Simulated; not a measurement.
# Bridging oxygens in 46B₂O₃–32SiO₂–11MgO–11CaO (mol %) glass

A 46B₂O₃–32SiO₂–11MgO–11CaO (mol %) glass at 2.39 g/cm³. 137 atoms were held at 3000 K as a melt, then quenched to 300 K at 300 K/ps, with Guillot and Sator's pair potential (2007) with the boron terms of Wang and co-workers (2018); the structure is a snapshot at 300 K.

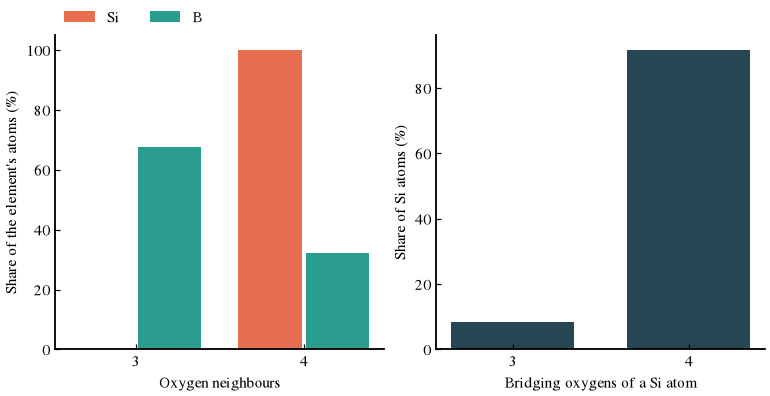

All 12 Si atoms have four oxygen neighbours. Of the 34 B atoms 23 have three oxygen neighbours and 11 have four. Bonds to Mg and Ca aren't counted here. An oxygen bridges where it is bound to two or more Si or B atoms: 76 of the 83 oxygens do, 7 hang on one such atom. On average a Si atom has 3.92 bridging oxygens. Neighbouring units (each a Si or B atom with its oxygens) share one corner each, never an edge.

Values given without a source come from calculations.

Run time: 37 s on 4 threads of Intel Xeon Platinum 8488C (Sapphire Rapids), shared host (SCF, r2SCAN, Ca4Mg4Si12B34O83, 137 atoms, k-mesh 1×1×1, cutoff 500 eV).
